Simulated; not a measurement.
**C on Pt(100): change of the work function**

Wanted: Δφ(θ) for C/Pt(100), starting from the hollow site.

Calculated with an electronic-structure code; plane-wave DFT, PBE, built-in PAW.

## (1) The structure

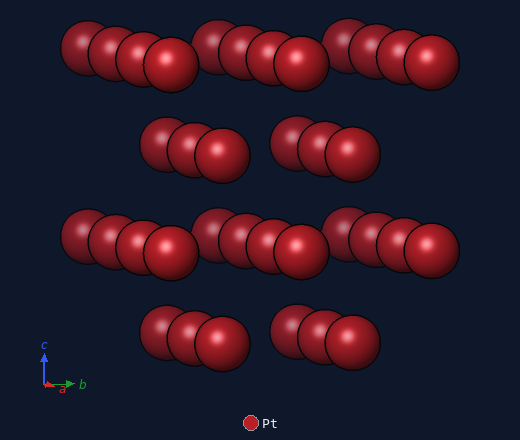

The cell as given, from the side, with the c axis up (platinum red). 3×2×1 cells are drawn. Some periodic images of atoms are drawn too.

The cell holds 4 atoms: 4 Pt. Its edges and angles: a = 2.772 Å, b = 2.772 Å, c = 23.880 Å, α = 90.0°, β = 90.0°, γ = 90.0°. Vacuum lies along c.

## (2) The clean slab

The bare slab comes first, as the zero from which every change is counted. The two lowest layers are held at bulk places and the upper ones relax. The dipole correction removes the false field that a one-sided slab makes across the periodic vacuum, so each face gets a flat vacuum level of its own.

input.yaml reads:

```yaml
crystal:
  lattice:
    - [2.7718585823, 0.0, 0.0]
    - [0.0, 2.7718585823, 0.0]
    - [0.0, 0.0, 23.88]
  atoms:
    - { symbol: Pt, position: [0.5, 0.5, 0.3768844221] }
    - { symbol: Pt, position: [0.0, 0.0, 0.458961474] }
    - { symbol: Pt, position: [0.5, 0.5, 0.541038526] }
    - { symbol: Pt, position: [0.0, 0.0, 0.6231155779] }
kpoints:
  mp_grid: { grid: [12, 12, 1] }
hamiltonian:
  xc: pbe
scf:
  occupations: { method: fermi_dirac, width: 0.1 }
  convergence: { dr2_threshold: 1.0e-08 }
efield:
  axis: 3
  dipole_correction: true
  ramp_position: 0.97
  ramp_width: 0.06
relax:
  f_tol: 0.02
  max_steps: 60
  constraints: [{ sites: [0, 1] }]
output:
  write_potential: true
  write_density: true
  volumetric_format: npy
```

On the command line:

```bash
> dft run input.yaml --threads 4 --pin off --max-ram 16384MiB --backend cpu --events-out ev --progress --plain --runs-dir out
```

Numbers of over 12 decimals in the logs are rounded to 6 here.

The program printed:

```text
Engine: dft, aarch64-unknown-linux-gnu
Pseudopotentials: kind: paw
Pseudopotential: Pt, paw, valence charge 18, recommended cutoff 420 eV (normal), Pt.paw
Functional definition: PBE
  parameter kappa = 0.804
  parameter beta = 0.066725
  exchange = pbe_x(kappa = kappa, mu = beta*pi^2/3)
  correlation = pbe_c(beta = beta)
Crystal: 4 atoms, lattice volume = 183.475 Å³
Basis set: ecut = 420 eV, 3659 PW (Γ), exchange–correlation on 40×40×320 points (8 copies of the dense FFT grid, shifted against one another)
Bands: 44, of which v1, the nominal top of the filled ones, is band 36 counted from 1 (35 counted from 0)
Symmetry: 8 space group operations
k-points: 28 of 144
Non-local potential: Pt, projectors of the file, l = 0: 3, l = 1: 2, l = 2: 2, l = 3: 1
PAW form: soft (Blöchl's): semilocal exchange-correlation on the pseudo side does not see the compensation charge
PAW one-centre angular grid: Pt, 590 points (default); XC on 64 Gauss nodes
Initial density: superposition of atomic densities (neutral atoms: chi_scale 0, normalization atom), corrected by the library's trained network
Initial wavefunctions: pseudopotential atomic-orbital guess
Functional: x = pbe(κ = 0.804, μ = 0.219515), c = pbe(β = 0.066725)
SCF iter   1: F=—  HF=-50090.468609 eV  |F-HF|=—  |Δ(HF+E_count)|=         —  Δρ=8.04e-3  dr2=7.30e-1  ethr=1.77e-3  p=0.000 e·Å  D=1.04e-13 V/Å  ΔV_dip=-0.00 eV  dr2_dipole=4.98e-7  V_vac-E_F(+/−)=5.19/5.19 eV  ⟨swp⟩=8.3  Hψ=5558  notcnv=0  defer=9
efield: sawtooth ramp at fractional position 0.9700 (set: `efield.ramp_position`, or a place that a band, a saddle search or an elastic batch's reference lends), width 0.0600; the density the first Hamiltonian is built on has a dipole p = 0.000 e·Å; the dipole correction subtracts the counter field D = 1.04e-13 V/Å, which shifts the + side's vacuum level by -0.00 eV against the − side's; the planar-averaged density in the ramp window peaks in size at 3.8e-6 e/Å³
preconditioner: auto → LDOS  [metal: Δε(μ)=0.022 eV  Ē_g=7.459 eV  σ=0.100 eV  W_gap=0.05  n_scr=36 (ndim 8)  ℏωp=17.3 eV  f_vac=0.607  D(μ)=6.87/eV (n_scr^D=54)  β→1.0]
SCF iter   2: F=—  HF=-50090.449355 eV  |F-HF|=—  |Δ(HF+E_count)|=   1.93e-2  Δρ=5.49e-3  dr2=9.54e-2  ethr=1.01e-3  p=0.000 e·Å  D=3.52e-5 V/Å  ΔV_dip=-0.00 eV  dr2_dipole=5.42e-7  V_vac-E_F(+/−)=5.66/5.67 eV  ⟨swp⟩=2.4  Hψ=1628  notcnv=0  defer=30
SCF iter   3: F=—  HF=-50090.441055 eV  |F-HF|=—  |Δ(HF+E_count)|=   8.30e-3  Δρ=1.95e-3  dr2=6.90e-2  ethr=1.33e-4  p=0.000 e·Å  D=4.87e-6 V/Å  ΔV_dip=-0.00 eV  dr2_dipole=4.18e-8  V_vac-E_F(+/−)=5.55/5.55 eV  ⟨swp⟩=2.0  Hψ=1911  notcnv=0  defer=30
SCF iter   4: F=—  HF=-50090.437309 eV  |F-HF|=—  |Δ(HF+E_count)|=   3.75e-3  Δρ=6.62e-4  dr2=1.10e-3  ethr=9.59e-5  p=0.000 e·Å  D=7.89e-7 V/Å  ΔV_dip=-0.00 eV  dr2_dipole=9.83e-10  V_vac-E_F(+/−)=5.66/5.66 eV  ⟨swp⟩=1.8  Hψ=1304  notcnv=0  defer=30
SCF iter   5: F=—  HF=-50090.437574 eV  |F-HF|=—  |Δ(HF+E_count)|=   2.65e-4  Δρ=2.48e-4  dr2=1.11e-4  ethr=1.52e-6  p=0.000 e·Å  D=8.19e-7 V/Å  ΔV_dip=-0.00 eV  dr2_dipole=2.05e-10  V_vac-E_F(+/−)=5.65/5.65 eV  ⟨swp⟩=2.8  Hψ=2122  notcnv=0  defer=30
SCF iter   6: F=—  HF=-50090.437595 eV  |F-HF|=—  |Δ(HF+E_count)|=   2.06e-5  Δρ=5.85e-5  dr2=1.53e-5  ethr=1.55e-7  p=-0.000 e·Å  D=-4.67e-8 V/Å  ΔV_dip=0.00 eV  dr2_dipole=3.46e-11  V_vac-E_F(+/−)=5.64/5.64 eV  ⟨swp⟩=2.1  Hψ=1826  notcnv=0  defer=30
SCF iter   7: F=—  HF=-50090.437619 eV  |F-HF|=—  |Δ(HF+E_count)|=   2.43e-5  Δρ=2.04e-5  dr2=1.14e-6  ethr=2.12e-8  p=-0.000 e·Å  D=-2.67e-7 V/Å  ΔV_dip=0.00 eV  dr2_dipole=3.82e-11  V_vac-E_F(+/−)=5.64/5.64 eV  ⟨swp⟩=2.3  Hψ=1864  notcnv=0  defer=30
SCF iter   8: F=—  HF=-50090.437617 eV  |F-HF|=—  |Δ(HF+E_count)|=   1.89e-6  Δρ=8.32e-6  dr2=3.11e-7  ethr=1.58e-9  p=0.000 e·Å  D=8.03e-9 V/Å  ΔV_dip=-0.00 eV  dr2_dipole=2.56e-13  V_vac-E_F(+/−)=5.64/5.64 eV  ⟨swp⟩=3.0  Hψ=2287  notcnv=0  defer=28
SCF iter   9: F=—  HF=-50090.437617 eV  |F-HF|=—  |Δ(HF+E_count)|=   1.58e-8  Δρ=1.89e-6  dr2=2.08e-8  ethr=4.31e-10  p=-0.000 e·Å  D=-4.39e-8 V/Å  ΔV_dip=0.00 eV  dr2_dipole=1.32e-12  V_vac-E_F(+/−)=5.64/5.64 eV  ⟨swp⟩=2.0  Hψ=1753  notcnv=0  defer=28
SCF iter  10: F=-50090.437617 eV  HF=-50090.437617 eV  |F-HF|=2.75e-9  |Δ(HF+E_count)|=   8.80e-9  Δρ=3.52e-7  dr2=3.02e-10  ethr=1.39e-11  p=-0.000 e·Å  D=-1.79e-8 V/Å  ΔV_dip=0.00 eV  dr2_dipole=1.19e-13  V_vac-E_F(+/−)=5.64/5.64 eV  ⟨swp⟩=10.2  Hψ=8697  notcnv=0
SCF 1 converged in 10 iterations: F = -50090.437617 eV  dr2 = 3.02e-10
  greatest PAW one-centre occupation: 1.000 electrons in one spin orbital (limit 2), on the Pt atom at site 2 (counted from 0), in its partial waves of l = 0
relax step   1: F+E_penalty+E_count = -50090.43761743 eV  Δ(F+E_penalty+E_count) = +0.000e0 eV  max|allowed force component| = 2.113e-1 eV/Å  Δτ_max = 0.0000 Å  (10 SCF iters, accepted)
Initial density: handed on by an earlier stage of this run
Initial wavefunctions: those handed on with the density
iter 1 solved again at ethr=1.68e-4 eV; its pass at ethr=3.10e-3 eV (dr2=1.21e-1 eV) is discarded
SCF iter   1: F=—  HF=-50090.448861 eV  |F-HF|=—  |Δ(HF+E_count)|=         —  Δρ=7.20e-3  dr2=1.44e-1  ethr=1.68e-4  p=0.000 e·Å  D=1.16e-7 V/Å  ΔV_dip=-0.00 eV  dr2_dipole=2.86e-2  V_vac-E_F(+/−)=5.68/5.68 eV  ⟨swp⟩=2.0  Hψ=4900  notcnv=0  defer=32
efield: sawtooth ramp at fractional position 0.9700 (set: `efield.ramp_position`, or a place that a band, a saddle search or an elastic batch's reference lends), width 0.0600; the density the first Hamiltonian is built on has a dipole p = 0.000 e·Å; the dipole correction subtracts the counter field D = 1.16e-7 V/Å, which shifts the + side's vacuum level by -0.00 eV against the − side's; the planar-averaged density in the ramp window peaks in size at 7.2e-7 e/Å³
eigensolver tolerance schedule calibrated: the retry pair's looser diagonalisation under-reported the residual by θ = 0.16 (0.12/decade); ethr = c·dr2/N_el runs at the constant in force after the calibration composes with the one it found (an armed cap, an earlier calibration), c = 6.5e-2
preconditioner: auto → LDOS  [metal: Δε(μ)=0.007 eV  Ē_g=7.403 eV  σ=0.100 eV  W_gap=0.02  n_scr=36 (ndim 8)  ℏωp=17.3 eV  f_vac=0.602  D(μ)=7.40/eV (n_scr^D=64)  β→1.0]
SCF iter   2: F=—  HF=-50090.446790 eV  |F-HF|=—  |Δ(HF+E_count)|=   2.07e-3  Δρ=3.16e-3  dr2=5.27e-2  ethr=1.30e-4  p=0.004 e·Å  D=4.28e-3 V/Å  ΔV_dip=-0.10 eV  dr2_dipole=1.12e-2  V_vac-E_F(+/−)=5.57/5.67 eV  ⟨swp⟩=2.0  Hψ=2079  notcnv=0  defer=32
[...]
SCF iter   4: F=—  HF=-50090.445358 eV  |F-HF|=—  |Δ(HF+E_count)|=   1.13e-3  Δρ=1.63e-4  dr2=6.22e-5  ethr=9.24e-6  p=-0.000 e·Å  D=-5.09e-5 V/Å  ΔV_dip=0.00 eV  dr2_dipole=3.74e-6  V_vac-E_F(+/−)=5.65/5.65 eV  ⟨swp⟩=2.0  Hψ=1819  notcnv=0  defer=33
SCF iter   5: F=—  HF=-50090.445347 eV  |F-HF|=—  |Δ(HF+E_count)|=   1.14e-5  Δρ=5.80e-5  dr2=2.88e-5  ethr=8.64e-8  p=-0.000 e·Å  D=-5.54e-5 V/Å  ΔV_dip=0.00 eV  dr2_dipole=1.59e-7  V_vac-E_F(+/−)=5.65/5.65 eV  ⟨swp⟩=3.0  Hψ=2355  notcnv=0  defer=33
SCF iter   6: F=—  HF=-50090.445350 eV  |F-HF|=—  |Δ(HF+E_count)|=   3.11e-6  Δρ=2.93e-5  dr2=1.00e-5  ethr=4.00e-8  p=-0.000 e·Å  D=-9.50e-5 V/Å  ΔV_dip=0.00 eV  dr2_dipole=4.97e-10  V_vac-E_F(+/−)=5.65/5.65 eV  ⟨swp⟩=1.0  Hψ=1199  notcnv=0  defer=33
SCF iter   7: F=—  HF=-50090.445343 eV  |F-HF|=—  |Δ(HF+E_count)|=   6.53e-6  Δρ=1.44e-5  dr2=1.38e-6  ethr=1.39e-8  p=-0.000 e·Å  D=-1.18e-4 V/Å  ΔV_dip=0.00 eV  dr2_dipole=5.10e-9  V_vac-E_F(+/−)=5.65/5.65 eV  ⟨swp⟩=1.1  Hψ=1219  notcnv=0  defer=33
SCF iter   8: F=—  HF=-50090.445344 eV  |F-HF|=—  |Δ(HF+E_count)|=   6.77e-7  Δρ=5.00e-6  dr2=9.92e-8  ethr=1.91e-9  p=-0.000 e·Å  D=-1.35e-4 V/Å  ΔV_dip=0.00 eV  dr2_dipole=3.42e-10  V_vac-E_F(+/−)=5.65/5.65 eV  ⟨swp⟩=2.0  Hψ=1449  notcnv=0  defer=33
SCF iter   9: F=—  HF=-50090.445344 eV  |F-HF|=—  |Δ(HF+E_count)|=   1.17e-7  Δρ=1.59e-6  dr2=1.06e-8  ethr=1.38e-10  p=-0.000 e·Å  D=-1.32e-4 V/Å  ΔV_dip=0.00 eV  dr2_dipole=1.56e-10  V_vac-E_F(+/−)=5.65/5.65 eV  ⟨swp⟩=2.1  Hψ=1693  notcnv=0  defer=33
SCF iter  10: F=-50090.445344 eV  HF=-50090.445344 eV  |F-HF|=4.93e-9  |Δ(HF+E_count)|=   2.56e-8  Δρ=6.75e-7  dr2=2.59e-9  ethr=1.39e-11  p=-0.000 e·Å  D=-1.31e-4 V/Å  ΔV_dip=0.00 eV  dr2_dipole=4.34e-11  V_vac-E_F(+/−)=5.65/5.65 eV  ⟨swp⟩=9.1  Hψ=7976  notcnv=0
SCF 3 converged in 10 iterations: F = -50090.445344 eV  dr2 = 2.59e-9
relax step   3: F+E_penalty+E_count = -50090.44534417 eV  Δ(F+E_penalty+E_count) = -7.708e-3 eV  max|allowed force component| = 2.648e-2 eV/Å  Δτ_max = 0.0673 Å  (10 SCF iters, accepted)
SCF iter   1: F=—  HF=-50090.445437 eV  |F-HF|=—  |Δ(HF+E_count)|=         —  Δρ=3.18e-4  dr2=1.94e-4  ethr=7.05e-6  p=-0.000 e·Å  D=-1.31e-4 V/Å  ΔV_dip=0.00 eV  dr2_dipole=2.64e-5  V_vac-E_F(+/−)=5.66/5.65 eV  ⟨swp⟩=2.1  Hψ=2394  notcnv=0  defer=32
efield: sawtooth ramp at fractional position 0.9700 (set: `efield.ramp_position`, or a place that a band, a saddle search or an elastic batch's reference lends), width 0.0600; the density the first Hamiltonian is built on has a dipole p = -0.000 e·Å; the dipole correction subtracts the counter field D = -1.31e-4 V/Å, which shifts the + side's vacuum level by +0.00 eV against the − side's; the planar-averaged density in the ramp window peaks in size at 4.8e-7 e/Å³
preconditioner: auto → LDOS  [metal: Δε(μ)=0.022 eV  Ē_g=7.459 eV  σ=0.100 eV  W_gap=0.06  n_scr=36 (ndim 8)  ℏωp=17.3 eV  f_vac=0.605  D(μ)=7.26/eV (n_scr^D=64)  β→1.0]
SCF iter   2: F=—  HF=-50090.445425 eV  |F-HF|=—  |Δ(HF+E_count)|=   1.19e-5  Δρ=1.34e-4  dr2=8.54e-5  ethr=2.70e-7  p=0.000 e·Å  D=5.04e-5 V/Å  ΔV_dip=-0.00 eV  dr2_dipole=1.99e-5  V_vac-E_F(+/−)=5.65/5.65 eV  ⟨swp⟩=2.9  Hψ=2553  notcnv=0  defer=32
SCF iter   3: F=—  HF=-50090.445416 eV  |F-HF|=—  |Δ(HF+E_count)|=   9.02e-6  Δρ=4.28e-5  dr2=1.09e-5  ethr=1.19e-7  p=-0.000 e·Å  D=-1.63e-4 V/Å  ΔV_dip=0.00 eV  dr2_dipole=2.88e-7  V_vac-E_F(+/−)=5.66/5.65 eV  ⟨swp⟩=2.0  Hψ=1825  notcnv=0  defer=32
SCF iter   4: F=—  HF=-50090.445411 eV  |F-HF|=—  |Δ(HF+E_count)|=   5.54e-6  Δρ=1.49e-5  dr2=5.94e-7  ethr=1.51e-8  p=-0.000 e·Å  D=-1.36e-4 V/Å  ΔV_dip=0.00 eV  dr2_dipole=3.80e-9  V_vac-E_F(+/−)=5.66/5.65 eV  ⟨swp⟩=2.0  Hψ=1747  notcnv=0  defer=32
SCF iter   5: F=—  HF=-50090.445412 eV  |F-HF|=—  |Δ(HF+E_count)|=   1.84e-6  Δρ=5.87e-6  dr2=3.03e-7  ethr=8.25e-10  p=-0.000 e·Å  D=-1.31e-4 V/Å  ΔV_dip=0.00 eV  dr2_dipole=1.47e-9  V_vac-E_F(+/−)=5.66/5.65 eV  ⟨swp⟩=2.9  Hψ=2117  notcnv=0  defer=32
SCF iter   6: F=—  HF=-50090.445412 eV  |F-HF|=—  |Δ(HF+E_count)|=   4.17e-8  Δρ=3.53e-6  dr2=1.11e-7  ethr=4.20e-10  p=-0.000 e·Å  D=-1.33e-4 V/Å  ΔV_dip=0.00 eV  dr2_dipole=7.73e-10  V_vac-E_F(+/−)=5.66/5.65 eV  ⟨swp⟩=1.1  Hψ=1201  notcnv=0  defer=32
SCF iter   7: F=-50090.445413 eV  HF=-50090.445413 eV  |F-HF|=8.53e-9  |Δ(HF+E_count)|=   3.68e-8  Δρ=1.34e-6  dr2=8.34e-9  ethr=1.39e-11  p=-0.000 e·Å  D=-1.32e-4 V/Å  ΔV_dip=0.00 eV  dr2_dipole=3.90e-12  V_vac-E_F(+/−)=5.66/5.65 eV  ⟨swp⟩=9.0  Hψ=8757  notcnv=0
SCF 4 converged in 7 iterations: F = -50090.445413 eV  dr2 = 8.34e-9
relax step   4: F+E_penalty+E_count = -50090.44541254 eV  Δ(F+E_penalty+E_count) = -6.837e-5 eV  max|allowed force component| = 8.249e-4 eV/Å  Δτ_max = 0.0046 Å  (7 SCF iters, accepted)
NSCF: frozen V_eff on 28 k-points
the band table was solved once a step of the walk had ended and its energy, with any forces and stress, was formed, with the checks that follow a solve (6532 applications of the Hamiltonian). They found nothing against the state; the energy, forces and stress were not computed again (output.eigenvalues in the input reference)
WARN: The output density's exchange-correlation potential varies sharply where the density is thin. Do not read a vacuum level from v_tot or v_xc, or from such a field of the output density. On a cell that repeats whose density bears no net charge and no dipole along the vacuum's axis use v_es (v_loc + v_h of the components); under efield.dipole_correction with no amplitude use v_es + v_field, which holds any externa [...]
SCF converged after 7 iterations
Free energy (F): -50090.445413 eV
Harris-Foulkes:  -50090.445413 eV  (|F-HF|=8.53e-9)
Internal energy: -50090.216692 eV  (E = F + TS)
E sigma→0 (E₀):  -50090.331052 eV
Entropy (-TS):   -0.228721 eV (-57.180 meV/atom)
Fermi energy:    3.855133 eV
Dipole field:    D = -0.000129 V/Å  (p = -0.000131 e·Å, saw-weighted, corrected)
Work function:   Φ+ = 5.6553 eV   Φ− = 5.6522 eV
Levels:          The Fermi level and band energies are counted from a zero that moves with the ramp; work functions are not
--- Per-component energies (eV) ---
  E_band       = -1889.403345
  E_kinetic    = 2546.711662
  E_local      = -116444.306202  (includes V_loc(G=0)·N_el)
  E_nonlocal   = 801.046174
  E_hartree    = 56784.297527
  E_xc         = -1043.845394
  E_vxc        = -1206.741734  (∫ρ·V_xc dr)
  E_paw        = -37816.425362  (= ΣΔE_a)
  E_vpaw       = -1154.697666  (= ΣTr[D̂ρ^β])
  E_aug_tail   = 0.000804  (compensation charges beyond the density's cutoff)
  E_efield     = 0.000000  (sawtooth field / dipole correction)
  E_vefield    = 0.000241  (∫n·V_field dr)
  E_ewald      = 45082.304099
  E_smearing   = -0.228721  (= −TS)
  E_closure    = -0.000000  (closes the sum)
  Σ components = -50090.445413   (vs F -50090.445413, Δ=0.00e0)
--- Forces (eV/Å), atoms counted from 1 ---
  atom   1  Pt    -0.00000000     0.00000000    -0.09145915
  atom   2  Pt     0.00000000     0.00000000     0.09063185
  atom   3  Pt     0.00000000     0.00000000     0.00002566
  atom   4  Pt     0.00000000     0.00000000     0.00082491
  max |Σ_I F_I| component: 2.33e-5 eV/Å
--- Band table (eV; the first three rows and the last of 28) ---
  k-point 0: bands = [... 32 lower, 3.1245, 3.2159, 3.2159, 3.8341, 4.0018, 4.1157, 4.1157, 4.1269, ... 4 higher]
  k-point 1: bands = [... 32 lower, 2.7441, 2.7810, 3.4747, 3.5937, 3.6566, 3.8896, 4.1778, 4.7078, ... 4 higher]
  k-point 2: bands = [... 32 lower, 2.4631, 2.4811, 3.4027, 3.4128, 3.4257, 3.8354, 4.1687, 5.6199, ... 4 higher]
  k-point 27: bands = [... 32 lower, 4.3781, 4.3925, 4.9579, 4.9788, 7.2040, 7.2040, 9.9928, 9.9928, ... 4 higher]
--- Relaxed structure (4 steps of the walk, 4 accepted, 0 SCFs on fresh bases) ---
  F+E_penalty+E_count = -50090.44541254 eV   max|allowed force component| = 8.249e-4 eV/Å
  atoms:
    - { symbol: Pt, position: [0.5, 0.5, 0.3768844221] }
    - { symbol: Pt, position: [0.0, 0.0, 0.458961474] }
    - { symbol: Pt, position: [0.5, 0.5, 0.542925] }
    - { symbol: Pt, position: [0, 0.0, 0.625565] }
```

Wall time 40 s (4 threads of Arm Neoverse N1, shared host); peak memory 0.54 GiB; 2.5 min of CPU time.

Relaxation path:

| step | energy less that of the first step (eV) | largest force component (eV/Å) |
| --- | --- | --- |
| 1 | 0.0000 | 0.2113 |
| 2 | 0.0000 | 0.1645 |
| 3 | -0.0077 | 0.0265 |
| 4 | -0.0078 | 0.0008 |

The run keeps the 8 symmetry operations that it works with, so distortions that break them were not tested.

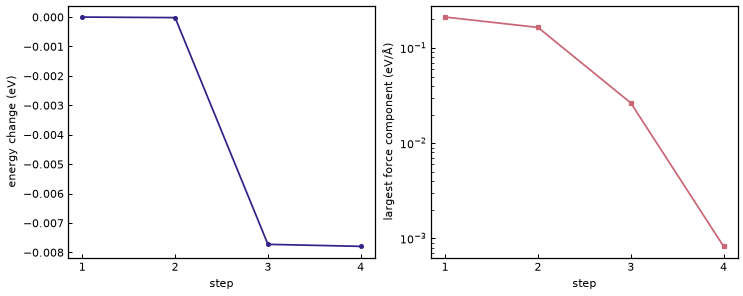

Energy and largest force along the relaxation.

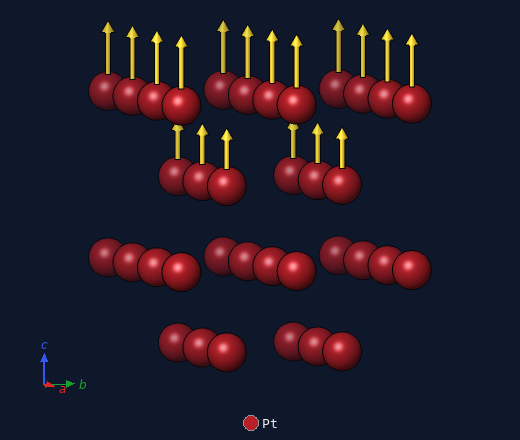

Displacements in the relaxation, exaggerated; the longest in the cell stands for 0.06 Å. 3×2×1 cells are drawn. Some periodic images of atoms are drawn too.

The atoms that moved most (Å):

| atom | dx | dy | dz | length |
| --- | --- | --- | --- | --- |
| Pt4 | 0.000 | 0.000 | 0.058 | 0.058 |
| Pt3 | 0.000 | 0.000 | 0.045 | 0.045 |

Numbers from this step:

| Quantity | Value |
| --- | --- |
| energy at zero smearing | -50090.3311 eV |
| work function, upper face | 5.655 eV |
| dipole along the normal | -1.31e-4 e·Å |

Running mean over 1.96 Å of the planar mean; the ramp of the sawtooth is left out. Table of electron's electrostatic potential energy less the Fermi level by z:

| z (Å) | electron's electrostatic potential energy less the Fermi level (eV) |
| --- | --- |
| 4 | 5.65 |
| 6 | 5.61 |
| 8 | -3.03 |
| 10 | -12.0 |
| 12 | -11.7 |
| 14 | -11.8 |
| 16 | -2.23 |
| 18 | 5.62 |
| 20 | 5.66 |

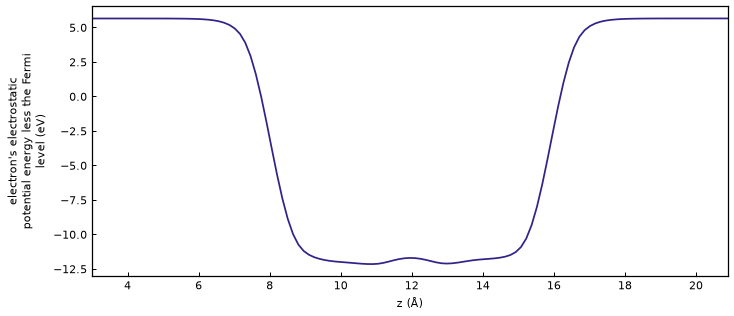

Electron's electrostatic potential energy less the Fermi level against z.

The relaxation took 4 steps and lowered the energy by 0.0078 eV; the largest force on the free atoms ends at 8.2e-4 eV/Å.

The work function of the upper face is 5.66 eV.

(Continued in part 2 of 4.)

[Logs are printed without paths, hosts, clocks, repeated set-up lines and the standing remarks that a program may print on its own settings, such as how far it seeks lower states.]

[Hosts, paths, dates, database ids (printed as entryN), source tags and the programs' standing remarks are cut or masked in the printed files.]

[Maps of the electrostatic potential energy from the program leave out the sawtooth potential of an applied field or a dipole correction, so their vacuum need not be flat; planar profiles and work functions include it.]
